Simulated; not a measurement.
# The potential step between two gates: honeycomb SnTe bilayer, AB

Two oppositely charged gates put a neutral stack in a displacement field D. The voltage between them is D/ε₀ times an electrical distance, shorter than the real one because the stack screens.

**Method.** Plane waves with PAW datasets (the program's set soft_2), PBE-D3(BJ); isolated slab, charged sheets 6 Å from the outer atoms behind model barriers, atoms held. Voltages count from the uncharged case.

```
  run  D/ε₀ (V/nm)  step in an electron's potential, upper less lower gate (eV)
run 1        0.000                                                        0.000
run 2        0.543                                                        0.510
run 3        1.086                                                        1.021
run 4        2.171                                                        2.044
run 5        4.343                                                            ?
```

**Question.** What value belongs in the row marked “?”, and how far can the other rows tell?

A least-squares line through the 4 rows shown has slope 0.9416 and intercept −0.0008; no row lies more than 0.001 eV off it. The size of the slope, 0.942 nm, is the electrical distance; the sheets are 1.808 nm apart, and screening reaches beyond the outer atoms. At 4.343 it gives 0.9416 × 4.343 + (−0.0008) = 4.089 eV, beyond the rows fitted. Rounding and scatter of the rows alone allow about ±0.003 eV there.

The run itself gives 4.093 eV: a miss of +0.004 eV, or 0.1 % of the value. Screening stays linear to within 1 % over this range.

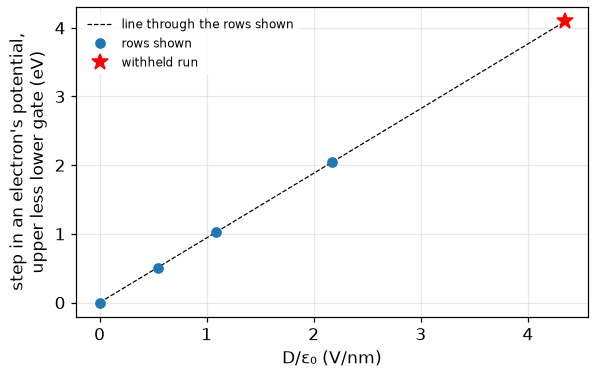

The fit and the withheld run.

**Limits.** The gates are model sheets, not atoms. Spin-orbit coupling is left out, which changes the bands of elements this heavy.

Wall times in the study that this comes from, which may hold more runs than are used here (PBE-D3(BJ), SnTe, 4 atoms, cutoff 420 eV), all on 4 threads of Arm Neoverse V1, shared host:

| run | k-mesh | runs | wall time |
| --- | --- | --- | --- |
| cell relaxation | 12×12×1 | 1 | 1.8 min |
| SCF, bands and DOS | 42×42×1 | 3 | 3 to 3.4 min each |
| SCF and bands | 42×42×1 | 2 | 3.2 to 3.3 min each |

[Logs are printed without paths, hosts, clocks, repeated set-up lines and the standing remarks that a program may print on its own settings, such as how far it seeks lower states.]
